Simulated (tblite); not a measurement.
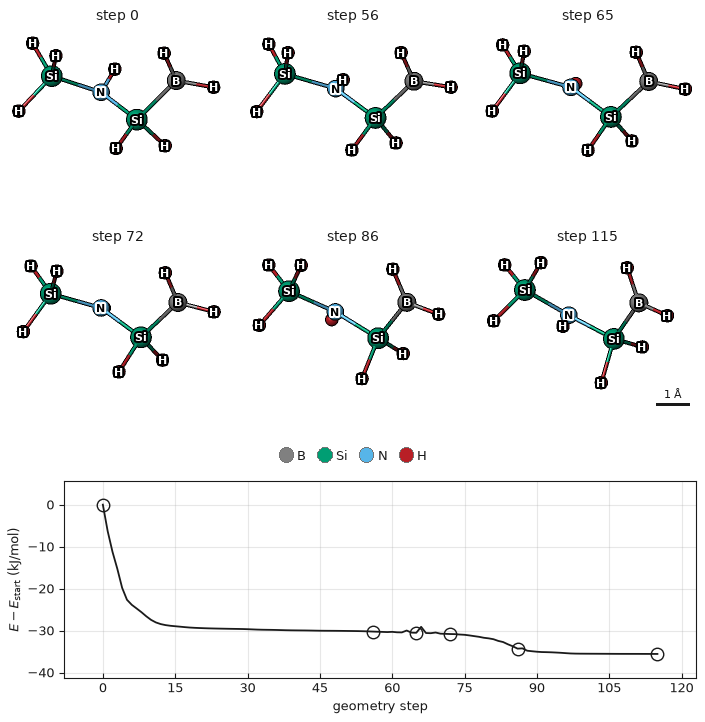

Frames of a relaxation of BSi₂NH₈, marked on the history of the run. Style: ball-and-stick. Shown at a tilt.

Method: tblite, GFN2-xTB geometry optimisation, gas phase. 

Question: Describe the path.

Answer: The atom that moves furthest after the best rigid fit is an H atom (1.33 Å). Largest moves by element: H 1.33 Å, B 0.36 Å, Si 0.29 Å, N 0.13 Å. Among the contacts that change: N–Si 1.765 → 1.729 Å, H–N 1.041 → 1.008 Å, H–Si 1.494 → 1.471 Å, H–Si 1.472 → 1.485 Å. Bond angles that change, for instance: Si–N–Si 116.8° → 130.2°, B–Si–H 104.3° → 114.7°, N–Si–H 114.4° → 107.3°. Among other motions, groups turn about B–Si by about 60°. Over 115 geometry steps the energy falls by 35.6 kJ/mol. The run took 1.6 s on 1 thread of Intel(R) Xeon(R) Processor @ 2.50GHz, on a shared host. From step 0 to 56: an H atom moves most (0.40 Å), energy −30.2 kJ/mol. From step 56 to 65: an H atom moves most (0.16 Å), energy −0.29 kJ/mol. From step 65 to 72: an H atom moves most (0.12 Å), energy −0.30 kJ/mol. From step 72 to 86: an H atom moves most (0.52 Å), energy −3.48 kJ/mol. From step 86 to 115: an H atom moves most (0.28 Å), energy −1.26 kJ/mol.
